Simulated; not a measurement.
# Calculations on TaPH₃Cl₂F₃

**1. Relaxation**

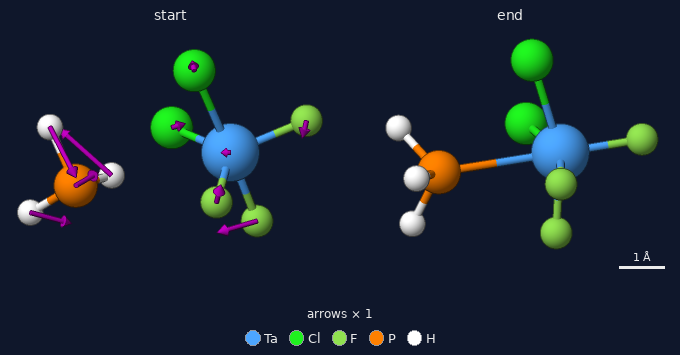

The structure of TaPH3Cl2F3 before (left) and after (right) a relaxation, at one scale. The purple arrows give the displacements, at their true length.

A ball-and-stick model, seen at a tilt.

The run was meant to prepare an end point of a later path (reaction) calculation, from a guessed geometry; whether the relaxed structure still is that end point isn't judged here.

Theory: RKS PBE-D4/def2-SVP. Settings: no spin polarisation; force threshold 0.03 eV/Å; at most 50 steps.

Question: Describe what moved and what it gained.

Answer: After 41 accepted moves (44 points after the start) the energy has fallen by 0.785 eV. Largest force component: 1.3 eV/Å at the start, 0.015 eV/Å at the end. The line search rejected the trial steps at points 11, 22, 34 of the run, counted from 0. The forces were under the threshold at step 40 (counted from 0), but the run went on from there. The largest move after the best rigid fit is that of an H atom, 1.60 Å. Largest moves by element: H 1.60 Å, F 1.04 Å, P 0.92 Å, Cl 0.35 Å, Ta 0.24 Å. Near-neighbour distances that change, for instance: H–Ta 2.719 → 3.679 Å, P–Ta 3.725 → 2.786 Å, Cl–Ta 2.426 → 2.356 Å, F–Ta 1.868 → 1.900 Å. New bonds form, among them: P–Ta (3.73 → 2.79 Å). Among the angles between lasting bonds that change: Cl–Ta–F 132.8° → 160.9°, Cl–Ta–F 177.3° → 160.7°, F–Ta–F 114.5° → 99.2°.

Limits of the set-up: the start holds two separate molecules, 2.6 Å apart at their closest, whose relative position is a soft coordinate.

**2. Relaxation**

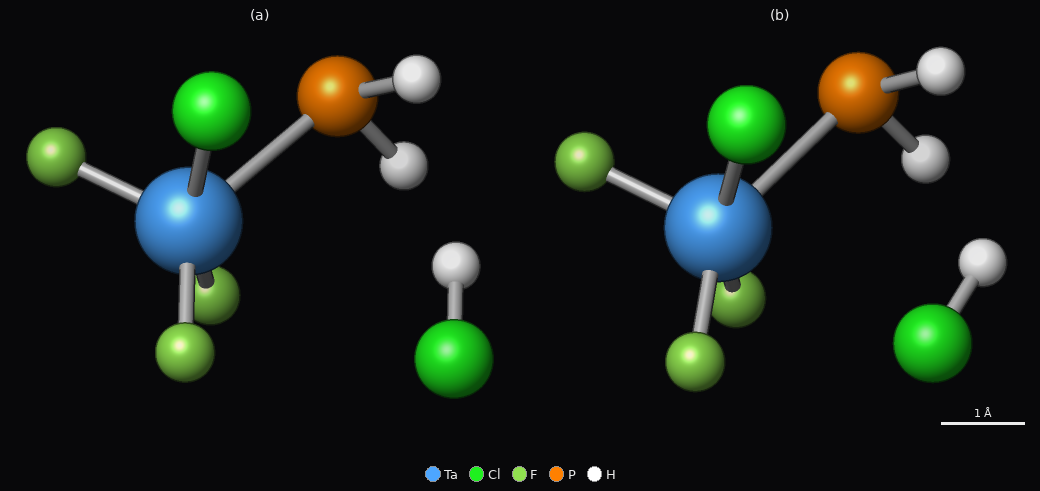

The structure of TaPH₃Cl₂F₃ before (left) and after (right) a relaxation, at one scale.

Style: ball-and-stick. Shown at a tilt.

The run was meant to prepare an end point of a later path (reaction) calculation, from a guessed geometry; whether the relaxed structure still is that end point isn't judged here.

These are results of RKS PBE-D4/def2-SVP, not measurements. Set-up: no spin polarisation; force threshold 0.03 eV/Å; at most 50 steps.

Q: What changed between the two?

A: The largest move after the best rigid fit is that of a Cl atom, 0.54 Å. Largest moves by element: Cl 0.54 Å, H 0.19 Å, F 0.17 Å, Ta 0.14 Å, P 0.10 Å. Among the contacts that change: Cl–Ta 3.668 → 3.014 Å, P–Ta 2.528 → 2.575 Å, Cl–H 1.339 → 1.307 Å, F–Ta 1.874 → 1.892 Å. Bond angles that change, for instance: F–Ta–P 135.8° → 147.1°, F–Ta–F 119.0° → 111.1°, F–Ta–P 105.2° → 101.8°. The energy falls by 4.73 kJ/mol in 13 accepted moves (16 points after the start). Largest force component: 0.78 eV/Å at the start, 0.029 eV/Å at the end. The line search rejected the trial steps at points 7, 11, 13 of the run, counted from 0. Cost: 44 s on 4 threads of Arm Neoverse V1, on a shared host, peak memory 0.23 GiB.

**3. Path**

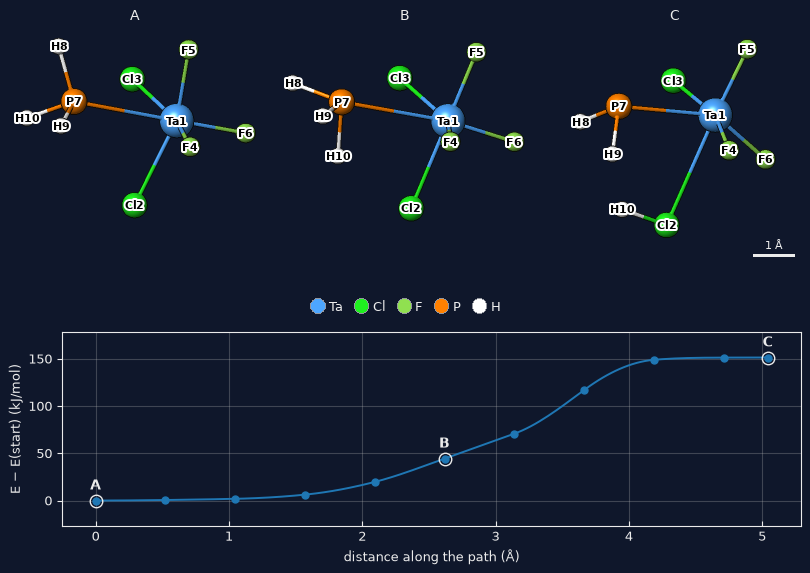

A nudged-elastic-band calculation for TaPH₃Cl₂F₃. Images are numbered from 0 (start) to 10 (end). Frames A to C are images 0, 5, 10. A ball-and-stick model, seen at a tilt.

Method: RKS PBE-D4/def2-SVP. Set-up: 9 movable images; climbing image; force threshold 0.05 eV/Å; iteration limit 60; starting path through a guess of the saddle point.

Q: What happens along the path, and what is the barrier?

A: No barrier shows: the energy is highest at the end, and the end lies 151.4 kJ/mol above the start. A hydrogen atom shifts from one atom to another. Breaking: P7–H10 (1.43 → 2.74 Å). Forming: Cl2–H10 (3.49 → 1.31 Å). The band converged in 19 iterations. The largest component of the band force went from 16 to 0.043 eV/Å.
